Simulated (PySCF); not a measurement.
# C2H10Si4: NMR shielding calculation

The run: NMR shielding calculation of C2H10Si4, SMILES C#C[SiH2][SiH2][SiH2][SiH3]. Method and program: GIAO PBE0/pcSseg-1 NMR shielding, non-relativistic, gas phase (PySCF 2.14.0).

The geometry comes from this level: GFN2-xTB. Figures and captions count atoms from 1; the log counts them from 0 in places.

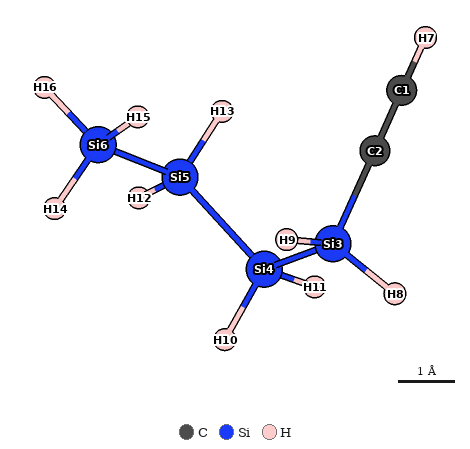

Figure 1. The structure (ball-and-stick view, seen at a tilt; atoms are numbered from 1 in the order of the input).

Input file
```
{"job": {"kind": "nmr", "xc": "PBE0", "basis": "pcSseg-1"}, "charge": 0, "multiplicity": 1}
C      3.151814     0.530349    -1.244955
C      2.567720     0.451161    -0.196915
Si     1.649212     0.300769     1.402885
Si    -0.004317    -1.305704     1.152929
Si    -1.377782    -0.977867    -0.693426
Si    -2.389118     1.098456    -0.800138
H      3.669668     0.603009    -2.158624
H      2.677218     0.047729     2.422220
H      1.097518     1.638692     1.668688
H     -0.817845    -1.312616     2.383166
H      0.607575    -2.644803     1.154255
H     -2.398365    -2.037243    -0.772875
H     -0.571697    -1.197538    -1.906114
H     -3.211706     1.354226     0.386611
H     -1.388531     2.167553    -0.854581
H     -3.268964     1.292771    -1.954537
```

The first line tells a small driver script what to run in PySCF; the rest is the geometry in Å.

Run on 1 CPU thread, shared host.

Launch command:
```bash
OMP_NUM_THREADS=1 python <driver script> task.json out
```

What the program printed
```
coarse grid: 14872 points
cycle   1  E = -1239.4100815662  dE =  8.713e-02  |g| = 3.587e-01  |ddm| = 3.601e+00
cycle   2  E = -1239.4095408508  dE =  5.407e-04  |g| = 3.532e-01  |ddm| = 8.766e-01
cycle   3  E = -1239.4428816277  dE = -3.334e-02  |g| = 7.883e-02  |ddm| = 4.331e-01
cycle   4  E = -1239.4438758517  dE = -9.942e-04  |g| = 4.648e-02  |ddm| = 7.730e-02
cycle   5  E = -1239.4444424812  dE = -5.666e-04  |g| = 5.227e-03  |ddm| = 4.172e-02
cycle   6  E = -1239.4444511565  dE = -8.675e-06  |g| = 1.151e-03  |ddm| = 9.026e-03
final grid: 123840 points
cycle   7  E = -1239.4783415940  dE = -1.647e-05  |g| = 3.532e-03  |ddm| = 2.222e-02
cycle   8  E = -1239.4783416460  dE = -5.196e-08  |g| = 3.203e-03  |ddm| = 8.516e-03
cycle   9  E = -1239.4783446722  dE = -3.026e-06  |g| = 3.351e-04  |ddm| = 4.430e-03
cycle  10  E = -1239.4783446925  dE = -2.027e-08  |g| = 1.529e-04  |ddm| = 4.314e-04
cycle  11  E = -1239.4783446974  dE = -4.939e-09  |g| = 5.840e-05  |ddm| = 1.305e-04
cycle  12  E = -1239.4783446983  dE = -8.863e-10  |g| = 7.161e-06  |ddm| = 5.594e-05
```

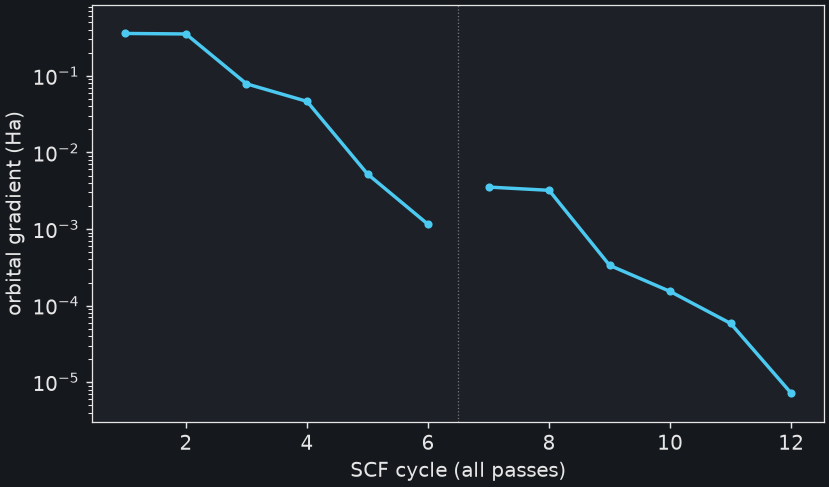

Figure 2. Convergence of the self-consistent field: orbital gradient against the SCF cycle. The dotted line marks the change from a coarse to the final integration grid. The first 6 cycles use a coarse grid, the final grid takes over at cycle 7, and the field converges after 12 cycles in all.

```
converged SCF energy = -1239.4783446983

GIAO shielding tensors (ppm)
atom      isotropic    diamagn.    paramagn.     s11        s22        s33       span
  0 C       80.159     260.903    -180.744     -4.290     -3.064    247.830    252.120
  1 C      103.038     260.991    -157.953      8.414     10.880    289.819    281.405
  2 Si     447.757     880.149    -432.392    428.010    448.888    466.374     38.363
  3 Si     473.197     881.343    -408.145    464.534    469.002    486.056     21.522
  4 Si     477.648     881.770    -404.122    467.034    475.880    490.031     22.997
  5 Si     466.352     880.632    -414.280    453.890    465.805    479.361     25.472
  6 H       29.755      33.407      -3.651     24.387     24.925     39.954     15.568
  7 H       27.215      27.167       0.047     23.178     25.356     33.111      9.933
  8 H       27.326      29.090      -1.764     24.643     25.310     32.025      7.382
  9 H       28.370      29.689      -1.319     24.811     25.926     34.372      9.561
 10 H       28.050      29.407      -1.357     24.310     25.490     34.350     10.040
 11 H       28.149      29.486      -1.338     24.074     25.700     34.671     10.596
 12 H       28.090      30.872      -2.782     24.550     26.167     33.551      9.001
 13 H       28.257      29.412      -1.154     24.742     26.272     33.758      9.016
 14 H       28.138      30.236      -2.098     24.113     27.238     33.061      8.948
 15 H       28.115      28.976      -0.861     24.560     25.322     34.463      9.903
```

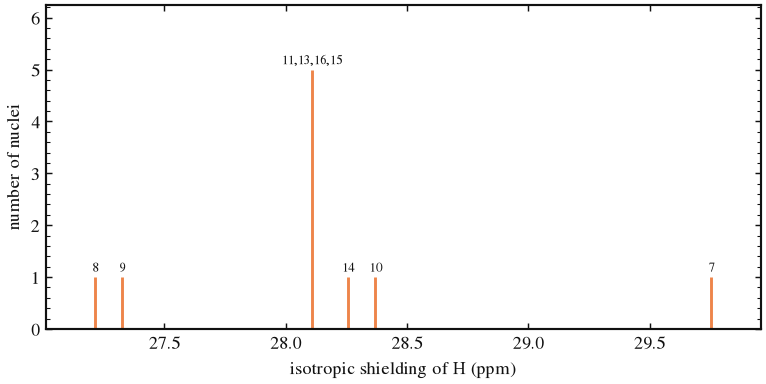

Figure 3. Isotropic shieldings of the hydrogen nuclei in this fixed geometry, labelled by atom number; shielding grows to the right, so chemical shift grows to the left. The least shielded is H8 (27.2 ppm), the most shielded H7 (29.8 ppm).

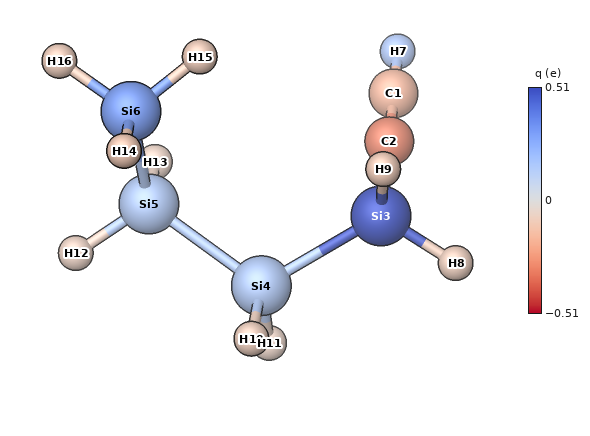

Figure 4. IAO charges, as the colour of each atom (ball-and-stick view, seen at a tilt; atoms are numbered from 1 in the order of the input). By element: C −0.32 to −0.19, Si +0.15 to +0.49 and H −0.10 to +0.20 e.

Key numbers

| quantity | value |
| --- | --- |
| outcome | converged |
| total energy | −1239.478345 hartree |
| HOMO | −7.96 eV |
| LUMO | −0.57 eV |
| dipole moment | 0.38 D |
| isotropic shielding, C | 80.2 to 103.0 ppm |
| isotropic shielding, Si | 447.8 to 477.6 ppm |
| isotropic shielding, H | 27.2 to 29.8 ppm |
| wall time | 29 s |
| peak memory | 0.82 GiB |

Hardware: one thread of Arm Neoverse V1. The machine was shared with other jobs.
